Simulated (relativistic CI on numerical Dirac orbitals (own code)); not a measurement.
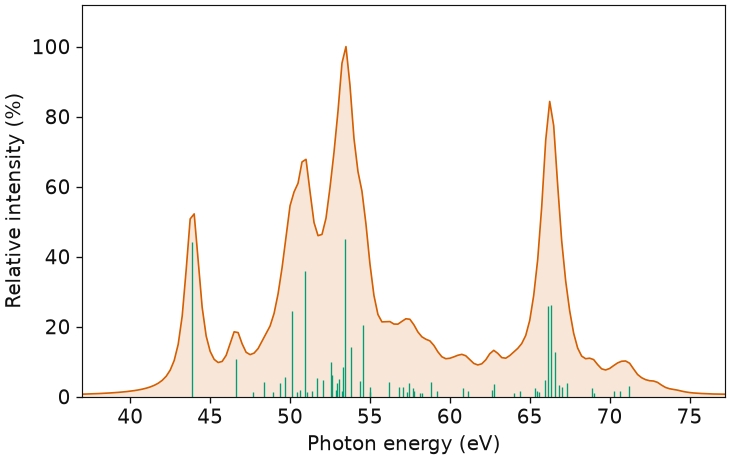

O₂,₃ X-ray absorption of Os V (Os⁴⁺), [Xe] 4f¹⁴ 5d⁴, in a field of Oh symmetry with 10Dq = 51,300 cm⁻¹. Sticks are the strongest transitions, on a scale of their own. Multiplet model: relativistic Dirac–Coulomb–Breit theory, one configuration a step, Slater integrals scaled by 0.8, 300 K, Voigt broadening (Lorentzian 1 eV, Gaussian 0.3 eV full widths), computed with a radial Dirac CI code.

Q: What does the spectrum show?

A: The main maxima lie at 43.9 eV (52), 46.6 eV (19), 50.9 eV (68), 53.5 eV (100), 57.3 eV (22), 60.7 eV (12), 62.8 eV (13), 66.3 eV (84) and 70.9 eV (10), heights in % of the largest; the centroid is at 55.7 eV. The ground state has S = 0.99.

Limits of the model: free-ion energies, so absolute edge positions are off by a few eV from solids; core and valence shell share one n, so the strongest features autoionise and are far broader and can lie several eV off in experiment.
